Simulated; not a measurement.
## TaCd3 (built on the sites of a database entry of NbCd3): heat capacity C_V against temperature, fitted and tested on a withheld row

System: TaCd3 (built on the sites of a database entry of NbCd3), 1 Ta and 3 Cd in the cell, space group Pm-3m. Cell as run: a = 4.258, b = 4.258, c = 4.258 Å, angles 90.0, 90.0, 90.0°, 4 atoms. From the study “Lattice dynamics of TaCd3 (built on the sites of a database entry of NbCd3)”.

Method: DFT r2SCAN, scalar-relativistic, plane waves, PAW. Settings shared by all rows: cutoff 500 eV, 8×8×8 k-mesh, 2×2×2 q-mesh, Methfessel-Paxton occupations, smearing width 0.15 eV. The q mesh stands for a supercell only 8.5 Å across, so branches between the solved wavevectors are rough. The phonon runs are without spin polarisation, although the cell has an odd electron count. Spin-orbit coupling is left out, which can matter for the heavy elements here. The starting cell was built on a prototype and not taken from a measurement, so the phase need not exist. These are harmonic frequencies at zero temperature: anharmonic shifts, linewidths and thermal expansion are left out.

Harmonic thermodynamic functions per atom, from the density of states. Interpolated from a 2×2×2 q mesh, rough between the solved points.

Results; the value marked ? is withheld:

```tsv
temperature (K)	heat capacity C_V (J/mol-atom/K)
0	0.00
50	11.32
100	19.83
200	23.49
300	?
400	24.57
500	24.70
600	24.77
700	24.82
800	24.85
900	24.87
1000	24.88
```

What heat capacity C_V should the row at temperature = 300 K hold? Fit a suitable law to the other rows.

**Law.** At high temperature the harmonic heat capacity approaches 3R as C_V = 3R (1 − Θ²/20T² + b/T⁴), a parabola in 1/T², with Θ the second-moment Debye temperature. Only rows above 0.85 × 3R are used. In symbols, C_V = c0 + c1 w + c2 w², w = 10⁴/T², with heat capacity C_V in J/mol-atom/K.

**Fit.** Least squares on 8 rows gives c0 = 24.942, c1 = -6.0482 and c2 = 0.96149.

```tsv
temperature (K)	w	computed	fit	computed − fit
200	0.25	23.49	23.490	0.000
400	0.0625	24.57	24.568	0.002
500	0.04	24.70	24.702	-0.002
600	0.027778	24.77	24.775	-0.005
700	0.020408	24.82	24.819	0.001
800	0.015625	24.85	24.848	0.002
900	0.012346	24.87	24.867	0.003
1000	0.01	24.88	24.882	-0.002
```

The intercept, 24.94, stands against 3R = 24.94 J/(mol K). From the linear term, Θ = √(−20 × 10⁴ c1 / c0) = 220 K.

**Prediction.** At temperature = 300 K, w = 0.11111, so the law predicts 24.282 J/mol-atom/K. The computed value is 24.28 J/mol-atom/K, within one unit of its last digit of the prediction. The row lies between fitted rows, so this is an interpolation. The miss is of the size of the rounding of the printed values.

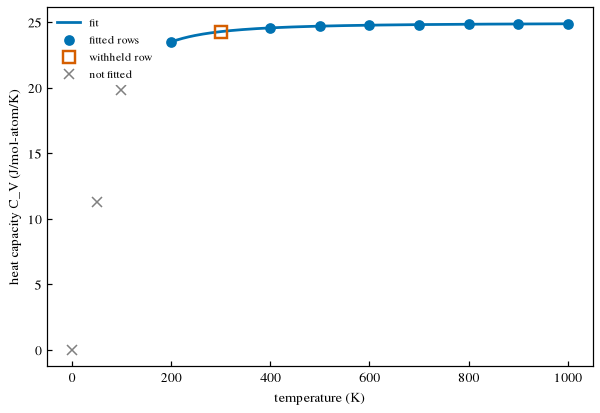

The rows, the fitted law and the withheld row.

The run (DFPT phonons, r2SCAN, TaCd3, 4 atoms, k-mesh 8×8×8, cutoff 500 eV, q-mesh 2×2×2) took 8.4 min on 8 threads of Arm Neoverse V1, shared host.

[Logs are printed without paths, hosts, clocks, repeated set-up lines and the standing remarks that a program may print on its own settings, such as how far it seeks lower states.]

[Hosts, paths, dates, database ids (printed as entryN), source tags and the programs' standing remarks are cut or masked in the printed files.]
